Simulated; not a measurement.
# ScF: candidate structures, part 3 of 3

2 trial structures of ScF are relaxed, then compared.

DFT r2SCAN, scalar-relativistic, plane waves, PAW. Earlier steps stand in the parts before.

### Step 7. A loose first relaxation (candidate B)

File input.yaml:

```yaml
crystal:
  lattice:
    - [2.9979022884, 0.0, 0.0]
    - [-1.4989511442, 2.5962595398, 0.0]
    - [0.0, 0.0, 3.4820628933]
  atoms:
    - { symbol: Sc, position: [0.6666666667, 0.3333333333, 0.0] }
    - { symbol: F, position: [0.0, 0.0, 0.5] }
basis:
  ecutwfc: 500
kpoints:
  mp_grid: { grid: [6, 6, 6] }
hamiltonian:
  xc: r2scan
scf:
  occupations: { method: gaussian, width: 0.1 }
  lower_state_search: "off"
output:
  forces: true
  stress: true
  eigenvalues: true
relax:
  adjacent_minimum: "off"
  f_tol: 0.04
  max_steps: 70
  cell: { stress_tol: 0.4 }
```

On the command line:

```bash
$ dft run input.yaml --threads 1 --pin off --max-ram 2560MiB --backend cpu --events-out ev --progress --plain --runs-dir out
```

Output (excerpt; [...] marks lines left out):

```text
Warning: RAYON_NUM_THREADS=1 ignored (pool sized by the plan → 1); use --threads N
[...]
Pseudopotentials: kind: paw
Pseudopotential: Sc, paw, valence charge 11, recommended cutoff 500 eV (meta_gga), Sc.paw
Pseudopotential: F, paw, valence charge 7, recommended cutoff 500 eV (meta_gga), F.paw
Functional definition: r2SCAN
[...]
Crystal: 2 atoms, lattice volume = 27.102 Å³
[...]
--- Relaxed structure (1 steps of the walk, 1 accepted, 1 SCFs on fresh bases) ---
  F+E_penalty+E_count = -2951.86694508 eV   max|allowed force component| = 9.252e-18 eV/Å   (the final SCF, on the basis selected at the relaxed cell)
  cell:  # Å, volume = 27.1021 Å³
    - [2.997902288389664, 0.0, 0.0]
    - [-1.498951144194832, 2.5962595398089516, 0.0]
    - [0.0, 0.0, 3.4820628933]
  atoms:
    - { symbol: Sc, position: [0.6666666666666667, 0.3333333333333334, 0.0] }
    - { symbol: F, position: [-2.7755575615628914e-17, 0.0, 0.5] }
```

It took 5.6 s on 1 thread of Arm Neoverse V2, shared host; peak memory 0.36 GiB.

Step by step:

```
step  E - E(step 1) (eV/cell)  largest force component (eV/Å)  pressure (GPa)  volume (Å³)
   1                   0.0000                          0.0000           -0.09        27.10
   2                   0.0000                          0.0000           -0.09        27.10
```

Step 1 is the start. Step 2 repeats the geometry before it on a plane-wave basis chosen anew for that cell, so its energy need not be comparable with the rows above.

|  | before | after | change |
| --- | --- | --- | --- |
| a (Å) | 2.998 | 2.998 | 0.0 % |
| b (Å) | 2.998 | 2.998 | 0.0 % |
| c (Å) | 3.482 | 3.482 | 0.0 % |
| volume (Å³/atom) | 13.55 | 13.55 | 0.0 % |
| shortest distance (Å) | 2.455 | 2.455 | 0.0 % |
| space group (0.01 Å) | P-6m2 | P-6m2 | same |

The run keeps the 12 symmetry operations of the start, so it could not have lowered the symmetry.

### Step 8. The relaxation (candidate B)

Changes to input.yaml since step 7:

```diff
@@ -11,3 +11,3 @@
 kpoints:
-  mp_grid: { grid: [6, 6, 6] }
+  mp_grid: { grid: [24, 24, 16] }
 hamiltonian:
@@ -16,3 +16,2 @@
   occupations: { method: gaussian, width: 0.1 }
-  lower_state_search: "off"
 output:
@@ -23,4 +22,4 @@
   adjacent_minimum: "off"
-  f_tol: 0.04
-  max_steps: 70
-  cell: { stress_tol: 0.4 }
+  f_tol: 0.01
+  max_steps: 80
+  cell: { stress_tol: 0.05 }
```

On the command line:

```bash
$ dft run input.yaml --threads 1 --pin off --max-ram 2560MiB --backend cpu --events-out ev --progress --plain --runs-dir out
```

Output (excerpt; [...] marks lines left out):

```text
Warning: RAYON_NUM_THREADS=1 ignored (pool sized by the plan → 1); use --threads N
[...]
[... 4 set-up lines as earlier in the session ...]
[...]
Crystal: 2 atoms, lattice volume = 27.102 Å³
[...]
  F+E_penalty+E_count = -2951.85927505 eV   max|allowed force component| = 1.966e-17 eV/Å   (the final SCF, on the basis selected at the relaxed cell)
  cell:  # Å, volume = 27.0522 Å³
    - [2.993346922429298, -5.057472174791822e-19, 2.883246819512188e-34]
    - [-1.496673461214649, 2.59231447716374, 1.0553415813221473e-34]
    - [3.3488905897068017e-34, 3.3488905897068017e-34, 3.486240274912773]
  atoms:
    - { symbol: Sc, position: [0.6666666666666666, 0.3333333333333333, -2.1382117680737565e-50] }
    - { symbol: F, position: [-2.775557561562891e-17, -1.9781586186913165e-34, 0.5] }
```

It took 2.4 min on 1 thread of Arm Neoverse V2, shared host; peak memory 0.66 GiB.

Step by step:

| step | energy from step 1 (eV/cell) | largest force component (eV/Å) | pressure (GPa) | volume (Å³) |
| --- | --- | --- | --- | --- |
| 1 | 0.0000 | 0.0000 | -0.16 | 27.10 |
| 2 | -0.0001 | 0.0000 | 0.10 | 27.02 |
| 3 | -0.0001 | 0.0000 | 0.00 | 27.05 |
| 4 | -0.0001 | 0.0000 | 0.00 | 27.05 |

Step 1 is the start. Step 4 repeats the geometry before it on a plane-wave basis chosen anew for that cell, so its energy need not be comparable with the rows above.

|  | before | after | change |
| --- | --- | --- | --- |
| a (Å) | 2.998 | 2.993 | -0.2 % |
| b (Å) | 2.998 | 2.993 | -0.2 % |
| c (Å) | 3.482 | 3.486 | +0.1 % |
| volume (Å³/atom) | 13.55 | 13.53 | -0.2 % |
| shortest distance (Å) | 2.455 | 2.455 | 0.0 % |
| space group (0.01 Å) | P-6m2 | P-6m2 | same |

Forces and stress were held to the start's 12 operations: a distortion of lower symmetry was not tested.

### Step 9. Variant: mixing.algorithm anderson, mixing.beta 0.1, mixing.ndim 8

File input.yaml:

```yaml
crystal:
  lattice:
    - [2.9933469224, 0.0, 0.0]
    - [-1.4966734612, 2.5923144772, 0.0]
    - [0.0, 0.0, 3.4862402749]
  atoms:
    - { symbol: Sc, position: [0.6666666667, 0.3333333333, 0.0] }
    - { symbol: F, position: [0.0, 0.0, 0.5] }
basis:
  ecutwfc: 500
kpoints:
  mp_grid: { grid: [24, 24, 16] }
hamiltonian:
  xc: r2scan
scf:
  occupations: { method: gaussian, width: 0.1 }
  mixing: { algorithm: anderson, beta: 0.1, ndim: 8 }
output:
  forces: true
  eigenvalues: true
  stress: true
```

On the command line:

```bash
$ dft run input.yaml --threads 1 --pin off --max-ram 2560MiB --backend cpu --events-out ev --progress --plain --runs-dir out
```

Output (excerpt; [...] marks lines left out):

```text
Warning: RAYON_NUM_THREADS=1 ignored (pool sized by the plan → 1); use --threads N
[...]
[... 4 set-up lines as earlier in the session ...]
[...]
Crystal: 2 atoms, lattice volume = 27.052 Å³
[...]
  atom   1  Sc     0.00000000     0.00000000    -0.00000000
  atom   2  F      0.00000000    -0.00000000    -0.00000000
[...]
--- Stress (GPa, compression-positive) ---
       -0.003740       0.000000      -0.000000
        0.000000      -0.003740       0.000000
       -0.000000       0.000000      -0.004474
  P = ⅓ Tr σ = -0.0040 GPa (-0.040 kbar)
--- Band table (eV; the first three rows and the last of 549) ---
  k-point 0: bands = ["-39.6360", "-17.5293", "-16.8437", "-16.8437", "-16.2230", "3.5109", "4.2875", "4.2875", "9.4442", "12.3929", "14.1172", "14.1172", "15.7650"]
[...]
```

Wall time 56 s (1 thread of Arm Neoverse V2, shared host); peak memory 0.62 GiB.

```
    run     ending  energy change  pressure (GPa)  gap (eV)  force (eV/Å)  cycles     time
 step 8  converged              0             0.0      0.00          0.00       -  2.4 min
variant  converged   0.0 meV/atom             0.0      0.00          0.00      12     56 s
```

The changed mixing doesn't alter the result here (within 0.5 meV/atom).

### Step 10. What came out

The summary covers parts 1 to 3.

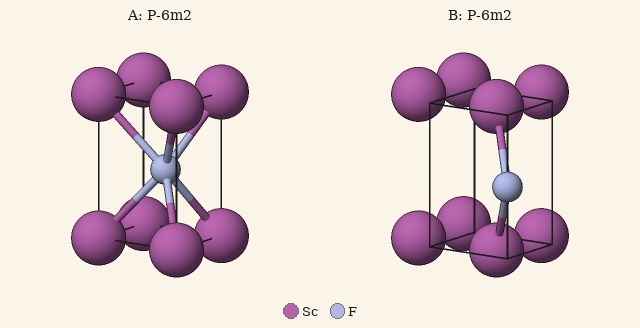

The relaxed structures, one cell each, at one scale.

```
candidate                                   start  space group at the end  atoms  volume (Å³/atom)  energy above the lowest (meV/atom)  gap on the mesh (eV)
        B              LiPd type (P-6m2, No. 187)                   P-6m2      2             13.53                                 0.0                  0.00
        A  tungsten carbide type (P-6m2, No. 187)                   P-6m2      2             13.52                                 0.0                  0.00
```

**Reading.** B and A end within 0.1 meV/atom of each other in the same space group, most likely the same structure. Other structures, not tried here, may lie lower.
